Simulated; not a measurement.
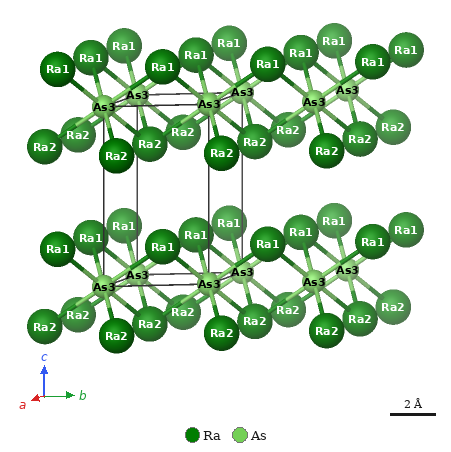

A crystal of Ra$_{2}$As (built on the antiCdI2 type) (coarse preliminary run), before the relaxation. A ball-and-stick model of the cell of the calculation, repeated 1 × 2 × 1 with one cell outlined, seen slightly off an axis.

Case: volume 53.850 Å^3/atom.

All numbers below come from DFT PBEsol, scalar-relativistic, plane waves, PAW.

The input:
```yaml
crystal:
  lattice:
    - [4.8005152342, 0.0, 0.0]
    - [-2.4002576171, 4.1573681441, 0.0]
    - [0.0, 0.0, 8.0946441237]
  atoms:
    - { symbol: Ra, position: [0.3333333333, 0.6666666667, 0.234129631] }
    - { symbol: Ra, position: [0.6666666667, 0.3333333333, 0.765870369] }
    - { symbol: As, position: [0.0, 0.0, 0.0] }
basis:
  ecutwfc: 600
  ecutrho_ratio: 5
kpoints:
  mp_grid: { grid: [6, 6, 4] }
hamiltonian:
  xc: pbesol
scf:
  occupations: { method: gaussian, width: 0.05 }
output:
  forces: true
  stress: true
  eigenvalues: true
relax:
  f_tol: 0.04
  max_steps: 40
  cell: { stress_tol: 0.4, fix: [volume] }
```

Predict the outcome.

The largest moves relative to the cell, 0.11 Å, are those of Ra1 and Ra2. Ra2 goes along +c. As stays in place. The drawn cell changes at constant volume: a = b 4.801 → 4.790 Å (−0.2 %), c 8.095 → 8.131 Å (+0.4 %). Near-neighbour distances that change, for instance: Ra1–As3 3.358 → 3.296 Å. The space group stays P-3m1 (No. 164). The energy falls by 21.9 meV per atom in 2 accepted moves (3 points after the start). The largest force component goes from 0.58 to 0.015 eV/Å. The pressure goes from −0.94 to 0.11 GPa. The SCF was repeated once at an unchanged geometry on a basis and grid sized afresh for the cell, which shifted the energy by less than 0.05 meV per atom at most. The run took of the order of 2.1 core-minutes on a shared host.

Final geometry:

```xyz
3
Lattice="4.7899 0.0000 0.0000 -2.3949 4.1481 0.0000 0.0000 0.0000 8.1307" Properties=species:S:1:pos:R:3 pbc="T T T"
Ra    0.0000    2.7654    1.7942
Ra    2.3949    1.3827    6.3365
As    2.3949    4.1481    8.1307
```

After the run, drawn alike:

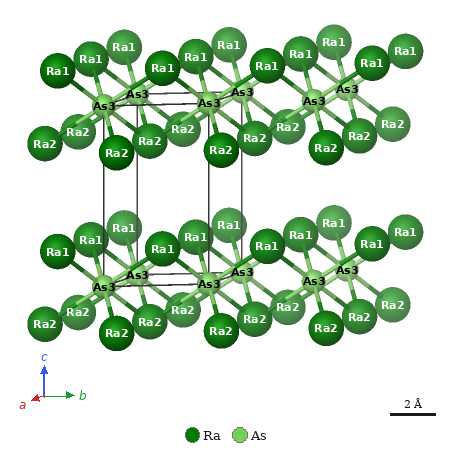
